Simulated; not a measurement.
# HfBBr2: one candidate of a structure search, part 2 of 4

Where does this trial cell of HfBBr2 go when cell and atoms are let free?

DFT PBE, scalar-relativistic, plane waves, PAW. Earlier steps stand in the parts before.

### Step 3. Coarse relaxation

File input.yaml:

```yaml
crystal:
  lattice:
    - [4.81970129, 0.0, 0.0]
    - [-2.40985064, 4.17398376, 0.0]
    - [0.0, 0.0, 7.59900693]
  atoms:
    - { symbol: Hf, position: [0.0, 0.0, 0.5] }
    - { symbol: B, position: [0.0, 0.0, 0.0] }
    - { symbol: Br, position: [0.33333333, 0.66666667, 0.87059827] }
    - { symbol: Br, position: [0.66666667, 0.33333333, 0.12940173] }
basis:
  ecutwfc: 420
kpoints:
  mp_grid: { grid: [6, 6, 2] }
hamiltonian:
  xc: pbe
scf:
  occupations: { method: gaussian, width: 0.1 }
  lower_state_search: "off"
output:
  forces: true
  stress: true
  eigenvalues: true
relax:
  adjacent_minimum: "off"
  f_tol: 0.04
  max_steps: 70
  cell: { stress_tol: 0.4 }
```

Launch:

```bash
dft run input.yaml --threads 1 --pin off --max-ram 2048MiB --backend cpu --events-out ev --progress --plain --runs-dir out
```

The program printed:

```text
Warning: RAYON_NUM_THREADS=1 ignored (pool sized by the plan → 1); use --threads N
Engine: dft, x86_64-unknown-linux-gnu
Pseudopotentials: kind: paw
Pseudopotential: Hf, paw, valence charge 26, recommended cutoff 420 eV (normal), Hf.paw
Pseudopotential: B, paw, valence charge 3, recommended cutoff 420 eV (normal), B.paw
Pseudopotential: Br, paw, valence charge 7, recommended cutoff 420 eV (normal), Br.paw
Functional definition: PBE
  parameter kappa = 0.804
  parameter beta = 0.06672455060314922
  exchange = pbe_x(kappa = kappa, mu = beta*pi^2/3)
  correlation = pbe_c(beta = beta)
Crystal: 4 atoms, lattice volume = 152.872 Å³
Basis set: ecut = 420 eV, 2941 PW (Γ), exchange–correlation on 72×72×108 points (8 copies of the dense FFT grid, shifted against one another)
Bands: 26, of which v1, the nominal top of the filled ones, is band 22 counted from 1 (21 counted from 0)
Symmetry: 12 space group operations
Space group: P-3m1 (ITA 164), of the structure as read, at distance tolerance 5.3e-5 Å
k-points: 14 of 72
Non-local potential: Hf, projectors of the file, l = 0: 3, l = 1: 2, l = 2: 2, l = 3: 3
Non-local potential: B, projectors of the file, l = 0: 2, l = 1: 2, l = 2: 1
Non-local potential: Br, projectors of the file, l = 0: 2, l = 1: 2, l = 2: 2
PAW form: soft (Blöchl's): semilocal exchange-correlation on the pseudo side does not see the compensation charge
PAW one-centre angular grid: Hf, 590 points (default); XC on 64 Gauss nodes
PAW one-centre angular grid: B, 110 points (default); XC on 64 Gauss nodes
PAW one-centre angular grid: Br, 110 points (default); XC on 64 Gauss nodes
Initial density: superposition of atomic densities (neutral atoms: chi_scale 0, normalization atom), corrected by the library's trained network
Initial wavefunctions: pseudopotential atomic-orbital guess
Functional: x = pbe(κ = 0.804, μ = 0.2195149727645171), c = pbe(β = 0.06672455060314922)
SCF iter   1: F=—  HF=-21435.851365 eV  |F-HF|=—  |Δ(HF+E_count)|=         —  Δρ=8.90e-3  dr2=3.89e-1  ethr=1.77e-3  ⟨swp⟩=5.4  Hψ=1346  notcnv=0
preconditioner: auto → LDOS  [metal: Δε(μ)=0.051 eV  Ē_g=9.333 eV  σ=0.100 eV  W_gap=0.28  n_scr=22 (ndim 8)  ℏωp=17.8 eV  f_vac=0.053  D(μ)=5.47/eV (n_scr^D=36)  β→1.0]
SCF iter   2: F=—  HF=-21435.811999 eV  |F-HF|=—  |Δ(HF+E_count)|=   3.94e-2  Δρ=6.78e-3  dr2=8.62e-2  ethr=9.05e-4  ⟨swp⟩=2.0  Hψ=541  notcnv=0
SCF iter   3: F=—  HF=-21435.802319 eV  |F-HF|=—  |Δ(HF+E_count)|=   9.68e-3  Δρ=2.11e-3  dr2=1.42e-2  ethr=2.00e-4  ⟨swp⟩=2.3  Hψ=535  notcnv=0
SCF iter   4: F=—  HF=-21435.801518 eV  |F-HF|=—  |Δ(HF+E_count)|=   8.01e-4  Δρ=6.75e-4  dr2=1.54e-3  ethr=3.29e-5  ⟨swp⟩=1.2  Hψ=367  notcnv=0
SCF iter   5: F=—  HF=-21435.801582 eV  |F-HF|=—  |Δ(HF+E_count)|=   6.33e-5  Δρ=1.84e-4  dr2=1.06e-4  ethr=3.59e-6  ⟨swp⟩=2.2  Hψ=514  notcnv=0
SCF iter   6: F=—  HF=-21435.801637 eV  |F-HF|=—  |Δ(HF+E_count)|=   5.59e-5  Δρ=1.11e-4  dr2=4.60e-5  ethr=2.46e-7  ⟨swp⟩=2.0  Hψ=611  notcnv=0
SCF iter   7: F=—  HF=-21435.801628 eV  |F-HF|=—  |Δ(HF+E_count)|=   9.68e-6  Δρ=4.96e-5  dr2=7.82e-6  ethr=1.07e-7  ⟨swp⟩=2.0  Hψ=622  notcnv=0
SCF iter   8: F=—  HF=-21435.801629 eV  |F-HF|=—  |Δ(HF+E_count)|=   8.72e-7  Δρ=1.50e-5  dr2=6.53e-7  ethr=1.82e-8  ⟨swp⟩=2.7  Hψ=612  notcnv=0
SCF iter   9: F=-21435.801629 eV  HF=-21435.801629 eV  |F-HF|=7.83e-9  |Δ(HF+E_count)|=   4.33e-7  Δρ=4.00e-6  dr2=5.53e-8  ethr=2.33e-10  ⟨swp⟩=6.0  Hψ=1645  notcnv=0
SCF 1 converged in 9 iterations: F = -21435.801629 eV  dr2 = 5.53e-8
relax step   1: F+E_penalty+E_count = -21435.80162899 eV  Δ(F+E_penalty+E_count) = +0.000e0 eV  max|allowed force component| = 1.051e0 eV/Å  Δτ_max = 0.0000 Å  P = -5.478 GPa  Ω = 152.872 Å³  (9 SCF iters, dr2 threshold 1.00e-7 eV, accepted)
Crystal: 4 atoms, lattice volume = 135.279 Å³
Basis set: ecut = 420 eV, 2671 PW (Γ), exchange–correlation on 72×72×108 points (8 copies of the dense FFT grid, shifted against one another)
Initial density: handed on by an earlier stage of this run
Initial wavefunctions: those handed on with the density
SCF iter   1: F=—  HF=-21437.102749 eV  |F-HF|=—  |Δ(HF+E_count)|=         —  Δρ=2.12e-2  dr2=2.30e0  ethr=3.10e-3  ⟨swp⟩=6.4  Hψ=1587  notcnv=0
preconditioner: auto → LDOS  [metal: Δε(μ)=0.044 eV  Ē_g=9.400 eV  σ=0.100 eV  W_gap=0.23  n_scr=22 (ndim 8)  ℏωp=18.9 eV  f_vac=0.034  D(μ)=7.19/eV (n_scr^D=66)  β→1.0]
SCF iter   2: F=—  HF=-21436.875941 eV  |F-HF|=—  |Δ(HF+E_count)|=   2.27e-1  Δρ=5.18e-3  dr2=5.52e-2  ethr=3.10e-3  ⟨swp⟩=2.1  Hψ=523  notcnv=0
SCF iter   3: F=—  HF=-21436.881557 eV  |F-HF|=—  |Δ(HF+E_count)|=   5.62e-3  Δρ=3.28e-3  dr2=2.75e-2  ethr=1.28e-4  ⟨swp⟩=2.0  Hψ=728  notcnv=0
SCF iter   4: F=—  HF=-21436.873907 eV  |F-HF|=—  |Δ(HF+E_count)|=   7.65e-3  Δρ=1.06e-3  dr2=2.37e-3  ethr=6.39e-5  ⟨swp⟩=2.0  Hψ=655  notcnv=0
SCF iter   5: F=—  HF=-21436.873585 eV  |F-HF|=—  |Δ(HF+E_count)|=   3.22e-4  Δρ=7.23e-4  dr2=1.95e-3  ethr=5.52e-6  ⟨swp⟩=2.0  Hψ=629  notcnv=0
SCF iter   6: F=—  HF=-21436.873405 eV  |F-HF|=—  |Δ(HF+E_count)|=   1.80e-4  Δρ=1.97e-4  dr2=1.05e-4  ethr=4.52e-6  ⟨swp⟩=2.6  Hψ=646  notcnv=0
SCF iter   7: F=—  HF=-21436.873443 eV  |F-HF|=—  |Δ(HF+E_count)|=   3.84e-5  Δρ=5.77e-5  dr2=6.66e-6  ethr=2.44e-7  ⟨swp⟩=2.0  Hψ=507  notcnv=0
SCF iter   8: F=—  HF=-21436.873445 eV  |F-HF|=—  |Δ(HF+E_count)|=   1.70e-6  Δρ=1.63e-5  dr2=6.80e-7  ethr=1.55e-8  ⟨swp⟩=2.1  Hψ=545  notcnv=0
SCF iter   9: F=-21436.873445 eV  HF=-21436.873445 eV  |F-HF|=1.07e-7  |Δ(HF+E_count)|=   2.01e-7  Δρ=5.76e-6  dr2=1.36e-7  ethr=9.30e-10  ⟨swp⟩=5.6  Hψ=1540  notcnv=0
SCF 2 converged in 9 iterations: F = -21436.873445 eV  dr2 = 1.36e-7
relax step   2: F+E_penalty+E_count = -21436.87344468 eV  Δ(F+E_penalty+E_count) = -1.072e0 eV  max|allowed force component| = 1.051e0 eV/Å  Δτ_max = 0.1969 Å  P = -6.662 GPa  Ω = 135.279 Å³  energy of the carried Pulay correction = +1.849e-3 eV  (9 SCF iters, dr2 threshold 4.00e-7 eV, accepted)
Crystal: 4 atoms, lattice volume = 119.190 Å³
Basis set: ecut = 420 eV, 2333 PW (Γ), exchange–correlation on 72×72×108 points (8 copies of the dense FFT grid, shifted against one another)
SCF iter   1: F=—  HF=-21438.258608 eV  |F-HF|=—  |Δ(HF+E_count)|=         —  Δρ=2.24e-2  dr2=1.99e0  ethr=3.10e-3  ⟨swp⟩=6.4  Hψ=1613  notcnv=0
preconditioner: auto → LDOS  [metal: Δε(μ)=0.035 eV  Ē_g=9.870 eV  σ=0.100 eV  W_gap=0.20  n_scr=22 (ndim 8)  ℏωp=20.1 eV  f_vac=0.019  D(μ)=6.29/eV (n_scr^D=54)  β→1.0]
SCF iter   2: F=—  HF=-21438.011198 eV  |F-HF|=—  |Δ(HF+E_count)|=   2.47e-1  Δρ=8.60e-3  dr2=1.14e-1  ethr=3.10e-3  ⟨swp⟩=2.1  Hψ=527  notcnv=0  defer=1
SCF iter   3: F=—  HF=-21438.015357 eV  |F-HF|=—  |Δ(HF+E_count)|=   4.16e-3  Δρ=4.53e-3  dr2=5.03e-2  ethr=2.66e-4  ⟨swp⟩=2.2  Hψ=729  notcnv=0  defer=1
SCF iter   4: F=—  HF=-21438.002944 eV  |F-HF|=—  |Δ(HF+E_count)|=   1.24e-2  Δρ=1.48e-3  dr2=1.98e-3  ethr=1.17e-4  ⟨swp⟩=2.0  Hψ=736  notcnv=0
SCF iter   5: F=—  HF=-21438.000540 eV  |F-HF|=—  |Δ(HF+E_count)|=   2.40e-3  Δρ=8.38e-4  dr2=2.30e-3  ethr=4.61e-6  ⟨swp⟩=2.1  Hψ=683  notcnv=0
SCF iter   6: F=—  HF=-21438.000589 eV  |F-HF|=—  |Δ(HF+E_count)|=   4.86e-5  Δρ=2.64e-4  dr2=2.30e-4  ethr=4.61e-6  ⟨swp⟩=1.7  Hψ=383  notcnv=0
SCF iter   7: F=—  HF=-21438.000594 eV  |F-HF|=—  |Δ(HF+E_count)|=   5.79e-6  Δρ=5.26e-5  dr2=6.33e-6  ethr=5.34e-7  ⟨swp⟩=2.0  Hψ=419  notcnv=0
SCF iter   8: F=—  HF=-21438.000595 eV  |F-HF|=—  |Δ(HF+E_count)|=   6.86e-7  Δρ=1.50e-5  dr2=5.93e-7  ethr=1.47e-8  ⟨swp⟩=2.0  Hψ=639  notcnv=0
SCF iter   9: F=-21438.000595 eV  HF=-21438.000595 eV  |F-HF|=3.14e-8  |Δ(HF+E_count)|=   1.18e-7  Δρ=5.13e-6  dr2=4.36e-8  ethr=9.30e-10  ⟨swp⟩=5.1  Hψ=1474  notcnv=0
the search or the solves at the SCF's close seem to have found levels that the self-consistency loop had missed (the run counts 1). By its estimate they hold under 1e-12 electrons; where the run keeps them, the occupations were computed again with them
SCF 3 converged in 9 iterations: F = -21438.000595 eV  dr2 = 4.36e-8
relax step   3: F+E_penalty+E_count = -21438.00059513 eV  Δ(F+E_penalty+E_count) = -1.127e0 eV  max|allowed force component| = 1.095e0 eV/Å  Δτ_max = 0.1950 Å  P = -7.729 GPa  Ω = 119.190 Å³  energy of the carried Pulay correction = +3.749e-3 eV  (9 SCF iters, dr2 threshold 4.00e-7 eV, accepted)
[... from here on, the SCF cycles and remarks between the steps are left out ...]
relax step   4: F+E_penalty+E_count = -21439.18670742 eV  Δ(F+E_penalty+E_count) = -1.186e0 eV  max|allowed force component| = 1.372e0 eV/Å  Δτ_max = 0.1950 Å  P = -8.011 GPa  Ω = 103.683 Å³  energy of the carried Pulay correction = +5.808e-3 eV  (9 SCF iters, dr2 threshold 4.00e-7 eV, accepted)
relax step   5: F+E_penalty+E_count = -21440.13363664 eV  Δ(F+E_penalty+E_count) = -9.469e-1 eV  max|allowed force component| = 1.167e0 eV/Å  Δτ_max = 0.1950 Å  P = -5.653 GPa  Ω = 93.512 Å³  energy of the carried Pulay correction = +7.298e-3 eV  (8 SCF iters, dr2 threshold 4.00e-7 eV, accepted)
relax step   6: F+E_penalty+E_count = -21440.69863481 eV  Δ(F+E_penalty+E_count) = -5.650e-1 eV  max|allowed force component| = 2.779e-1 eV/Å  Δτ_max = 0.1686 Å  P = -0.482 GPa  Ω = 86.638 Å³  energy of the carried Pulay correction = +8.375e-3 eV  (9 SCF iters, dr2 threshold 4.00e-7 eV, accepted)
relax step   7: F+E_penalty+E_count = -21441.17802012 eV  Δ(F+E_penalty+E_count) = -4.794e-1 eV  max|allowed force component| = 1.091e-1 eV/Å  Δτ_max = 0.0535 Å  P = +1.399 GPa  Ω = 84.328 Å³  energy of the carried Pulay correction = +8.750e-3 eV  (9 SCF iters, dr2 threshold 4.00e-7 eV, accepted)
relax step   8: F+E_penalty+E_count = -21441.72632379 eV  Δ(F+E_penalty+E_count) = -5.483e-1 eV  max|allowed force component| = 2.472e-1 eV/Å  Δτ_max = 0.0199 Å  P = +3.026 GPa  Ω = 82.322 Å³  energy of the carried Pulay correction = +9.082e-3 eV  (9 SCF iters, dr2 threshold 4.00e-7 eV, accepted)
relax step   9: F+E_penalty+E_count = -21442.31141401 eV  Δ(F+E_penalty+E_count) = -5.851e-1 eV  max|allowed force component| = 1.538e-1 eV/Å  Δτ_max = 0.0043 Å  P = +3.668 GPa  Ω = 82.042 Å³  energy of the carried Pulay correction = +9.129e-3 eV  (9 SCF iters, dr2 threshold 4.00e-7 eV, accepted)
relax step  10: F+E_penalty+E_count = -21442.84572824 eV  Δ(F+E_penalty+E_count) = -5.343e-1 eV  max|allowed force component| = 5.442e-1 eV/Å  Δτ_max = 0.0981 Å  P = +2.835 GPa  Ω = 85.530 Å³  energy of the carried Pulay correction = +8.554e-3 eV  (7 SCF iters, dr2 threshold 4.00e-7 eV, accepted)
relax step  11: F+E_penalty+E_count = -21443.07085682 eV  Δ(F+E_penalty+E_count) = -2.251e-1 eV  max|allowed force component| = 4.242e-1 eV/Å  Δτ_max = 0.1578 Å  P = +2.977 GPa  Ω = 88.614 Å³  energy of the carried Pulay correction = +8.059e-3 eV  (8 SCF iters, dr2 threshold 4.00e-7 eV, accepted)
relax step  12: F+E_penalty+E_count = -21443.11347619 eV  Δ(F+E_penalty+E_count) = -4.262e-2 eV  max|allowed force component| = 3.534e-1 eV/Å  Δτ_max = 0.1280 Å  P = -3.425 GPa  Ω = 98.578 Å³  energy of the carried Pulay correction = +6.541e-3 eV  (8 SCF iters, dr2 threshold 4.00e-7 eV, accepted)
relax step  13: F+E_penalty+E_count = -21443.20368895 eV  Δ(F+E_penalty+E_count) = -9.021e-2 eV  max|allowed force component| = 3.795e-3 eV/Å  Δτ_max = 0.1672 Å  P = +0.090 GPa  Ω = 93.852 Å³  energy of the carried Pulay correction = +7.246e-3 eV  (8 SCF iters, dr2 threshold 4.00e-7 eV, accepted)
Basis set: ecut = 420 eV, 1797 PW (Γ), exchange–correlation on 72×72×60 points (8 copies of the dense FFT grid, shifted against one another)
Initial wavefunctions: pseudopotential atomic-orbital guess (no wavefunctions were taken with the density)
iter 1 solved again at ethr=2.42e-7 eV; its pass at ethr=3.10e-3 eV (dr2=1.04e-4 eV) is discarded
SCF iter   1: F=—  HF=-21443.201844 eV  |F-HF|=—  |Δ(HF+E_count)|=         —  Δρ=1.23e-4  dr2=1.52e-6  ethr=2.42e-7  ⟨swp⟩=4.1  Hψ=2740  notcnv=0
preconditioner: auto → Resta (q_TF=auto, 2.395 Å⁻¹)  ε∞=5.5  [insulator: Δε(μ)=0.750 eV  Ē_g=10.644 eV  σ=0.100 eV  W_gap=1.00  n_scr=20 (ndim 8)  ℏωp=22.7 eV  f_vac=0.044  D(μ)=0.00/eV (n_scr^D=0)  ε∞_Penn≈5.5]
SCF iter   2: F=—  HF=-21443.201853 eV  |F-HF|=—  |Δ(HF+E_count)|=   8.99e-6  Δρ=7.74e-5  dr2=1.91e-6  ethr=3.55e-9  ⟨swp⟩=3.0  Hψ=757  notcnv=0
SCF iter   3: F=—  HF=-21443.201856 eV  |F-HF|=—  |Δ(HF+E_count)|=   2.34e-6  Δρ=4.10e-5  dr2=2.70e-7  ethr=3.55e-9  ⟨swp⟩=2.0  Hψ=639  notcnv=0
SCF iter   4: F=—  HF=-21443.201857 eV  |F-HF|=—  |Δ(HF+E_count)|=   1.21e-6  Δρ=1.65e-5  dr2=4.91e-8  ethr=6.28e-10  ⟨swp⟩=2.0  Hψ=551  notcnv=0
SCF iter   5: F=—  HF=-21443.201857 eV  |F-HF|=—  |Δ(HF+E_count)|=   2.29e-7  Δρ=3.90e-6  dr2=3.15e-9  ethr=1.14e-10  ⟨swp⟩=2.0  Hψ=652  notcnv=0
SCF iter   6: F=-21443.201857 eV  HF=-21443.201857 eV  |F-HF|=4.22e-10  |Δ(HF+E_count)|=   1.54e-8  Δρ=7.13e-7  dr2=2.57e-10  ethr=5.95e-12  ⟨swp⟩=5.2  Hψ=1403  notcnv=0
SCF 14 converged in 6 iterations: F = -21443.201857 eV  dr2 = 2.57e-10
relax step  14: F+E_penalty+E_count = -21443.20185708 eV  Δ(F+E_penalty+E_count) = +1.832e-3 eV  max|allowed force component| = 3.710e-3 eV/Å  Δτ_max = 0.0000 Å  P = +0.085 GPa  Ω = 93.852 Å³  stress off target by 1.75e-1 GPa  SCF on the basis re-selected at this cell (its energy is not comparable with the rows above)  (6 SCF iters)
basis re-selected at this cell: Δ(F+E_penalty+E_count) = +1.832e-3 eV, ΔP = -0.005 GPa vs the last step (what re-selecting the basis moved, of the pressure what is left beyond the Pulay correction that the steps carried, after the strain that the cell walked since its last selection, with what the two solves' SCF thresholds leave and, on support functions, any second-order correction that the steps lacked; it is no measure of the basis error at this ecutwfc). The dense FFT grid was sized anew with the basis: this SCF ran on 36×36×30 points, the steps before it on 36×36×54, so part of this shift can come from that change (see relax.cell in the input reference). This SCF's stress stands 1.75e-1 GPa from its target on what of the cell is left free (relax.cell.stress_tol is 4.00e-1 GPa) and its largest allowed force component is 3.71e-3 eV/Å (relax.f_tol is 4.00e-2 eV/Å): within both
SCF converged after 6 iterations
Free energy (F): -21443.201857 eV
Harris-Foulkes:  -21443.201857 eV  (|F-HF|=4.22e-10)
Internal energy: -21443.201857 eV  (E = F + TS)
E sigma→0 (E₀):  -21443.201857 eV
Fermi energy:    8.603151 eV
--- Per-component energies (eV) ---
  E_band       = -258.554581
  E_kinetic    = 728.224298
  E_local      = -8041.084323  (includes V_loc(G=0)·N_el)
  E_nonlocal   = -1088.439367
  E_hartree    = 3624.176253
  E_xc         = -856.614135
  E_vxc        = -505.640723  (∫ρ·V_xc dr)
  E_paw        = -11498.239665  (= ΣΔE_a)
  E_vpaw       = 1400.032360  (= ΣTr[D̂ρ^β])
  E_aug_tail   = -0.000003  (compensation charges beyond the density's cutoff)
  E_ewald      = -4311.224914
  E_smearing   = -0.000000  (= −TS)
  E_closure    = 0.000000  (closes the sum)
  Σ components = -21443.201857   (vs F -21443.201857, Δ=0.00e0)
--- Forces (eV/Å), atoms counted from 1 ---
  atom   1  Hf     0.00000000     0.00000000     0.00000000
  atom   2  B     -0.00000000     0.00000000     0.00000000
  atom   3  Br     0.00000000     0.00000000     0.00371003
  atom   4  Br    -0.00000000    -0.00000000    -0.00371003
  max |Σ_I F_I| component: 8.67e-19 eV/Å
--- Stress (GPa, compression-positive) ---
        0.174777      -0.000000      -0.000000
       -0.000000       0.174777       0.000000
       -0.000000       0.000000      -0.093921
  P = ⅓ Tr σ = 0.0852 GPa (0.852 kbar)
--- Band table (eV; the first three rows and the last of 14) ---
  k-point 0: bands = ["-54.3309", "-23.0926", "-23.0926", "-22.8222", "-8.0446", "-6.6657", "-4.4124", "-4.3983", "-4.3264", "-4.3264", "-4.2776", "-4.2776", "-4.2743", "1.5876", "2.8827", "2.8827", "4.8550", "5.0662", "5.0662", "5.6071", "9.5361", "9.5361", "9.7777", "9.8282", "9.8282", "10.6656"]
  k-point 1: bands = ["-54.3310", "-23.0911", "-23.0911", "-22.8256", "-7.8795", "-6.7760", "-4.4124", "-4.4004", "-4.3269", "-4.3269", "-4.2784", "-4.2733", "-4.2733", "2.7483", "3.0086", "3.0086", "4.6577", "5.2112", "5.2112", "5.2589", "5.8374", "7.0501", "7.0501", "11.2239", "12.2473", "12.2473"]
  k-point 2: bands = ["-54.3309", "-23.0947", "-23.0930", "-22.8220", "-7.9455", "-6.7578", "-4.4129", "-4.4038", "-4.3263", "-4.3259", "-4.2777", "-4.2776", "-4.2752", "1.4975", "2.9105", "3.0430", "4.2527", "5.0669", "5.6285", "5.6553", "9.2002", "9.4135", "9.5829", "9.7706", "10.0105", "11.4080"]
  k-point 13: bands = ["-54.3310", "-23.0965", "-23.0965", "-22.8247", "-7.2720", "-7.2720", "-4.4183", "-4.4144", "-4.3246", "-4.3246", "-4.2799", "-4.2726", "-4.2726", "2.2195", "3.0041", "3.0041", "3.0412", "5.5910", "5.6007", "5.6007", "6.6406", "7.8640", "7.8640", "10.4689", "10.4689", "11.6794"]
--- Relaxed structure (13 steps of the walk, 13 accepted, 1 SCFs on fresh bases) ---
  F+E_penalty+E_count = -21443.20185708 eV   max|allowed force component| = 3.710e-3 eV/Å   (the final SCF, on the basis selected at the relaxed cell)
  cell:  # Å, volume = 93.8523 Å³
    - [4.958639342090679, -2.969968024110465e-9, -3.4885217840245424e-17]
    - [-2.4793196684732717, 4.294307639940468, 6.977043560811042e-17]
    - [-5.5001958786115573e-17, 9.52661871333616e-17, 4.4074679234469]
  atoms:
    - { symbol: Hf, position: [-1.0289823420569804e-33, 0.0, 0.5] }
    - { symbol: B, position: [-1.9921827182300705e-34, -7.834406518332364e-35, -2.2828291801239444e-19] }
    - { symbol: Br, position: [0.33333333333333326, 0.6666666666666665, 0.663890288471453] }
    - { symbol: Br, position: [0.6666666666666667, 0.3333333333333332, 0.336109711528547] }
```

Wall time 31 s (1 thread of Intel Xeon 6975P-C (Granite Rapids), shared host); peak memory 0.5 GiB.

Step by step:

```csv
step,energy from step 1 (eV/cell),largest force component (eV/Å),pressure (GPa),volume (Å³)
1,0.0000,1.0508,-5.48,152.87
2,-1.0718,1.0510,-6.66,135.28
3,-2.1990,1.0945,-7.73,119.19
4,-3.3851,1.3721,-8.01,103.68
5,-4.3320,1.1672,-5.65,93.51
6,-4.8970,0.2779,-0.48,86.64
7,-5.3764,0.1091,1.40,84.33
8,-5.9247,0.2472,3.03,82.32
9,-6.5098,0.1538,3.67,82.04
10,-7.0441,0.5442,2.84,85.53
11,-7.2692,0.4242,2.98,88.61
12,-7.3118,0.3534,-3.43,98.58
13,-7.4021,0.0038,0.09,93.85
14,-7.4002,0.0037,0.09,93.85
```

Step 1 is the start. Step 14 repeats the geometry before it on a plane-wave basis chosen anew for that cell, so its energy need not be comparable with the rows above.

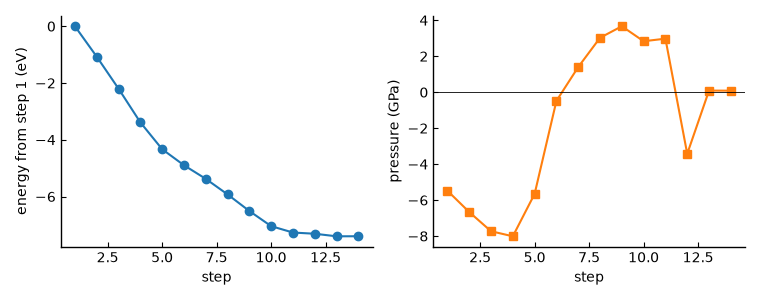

Energy and pressure along the relaxation.

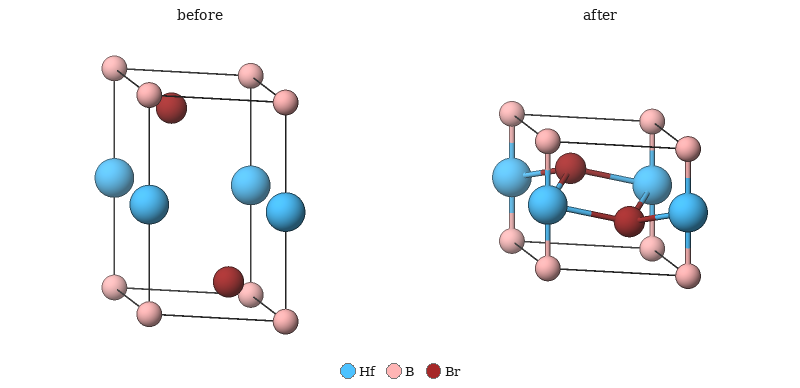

The structure before (left) and after (right) the relaxation, drawn at the same scale.

|  | before | after | change |
| --- | --- | --- | --- |
| a (Å) | 4.820 | 4.959 | +2.9 % |
| b (Å) | 4.820 | 4.959 | +2.9 % |
| c (Å) | 7.599 | 4.407 | -42.0 % |
| volume (Å³/atom) | 38.22 | 23.46 | -38.6 % |
| shortest distance (Å) | 2.951 | 2.204 | -25.3 % |
| space group (0.01 Å) | P-3m1 | P-3m1 | same |

Forces and stress were held to the start's 12 operations: a distortion of lower symmetry was not tested.

[end of part 2 of 4]
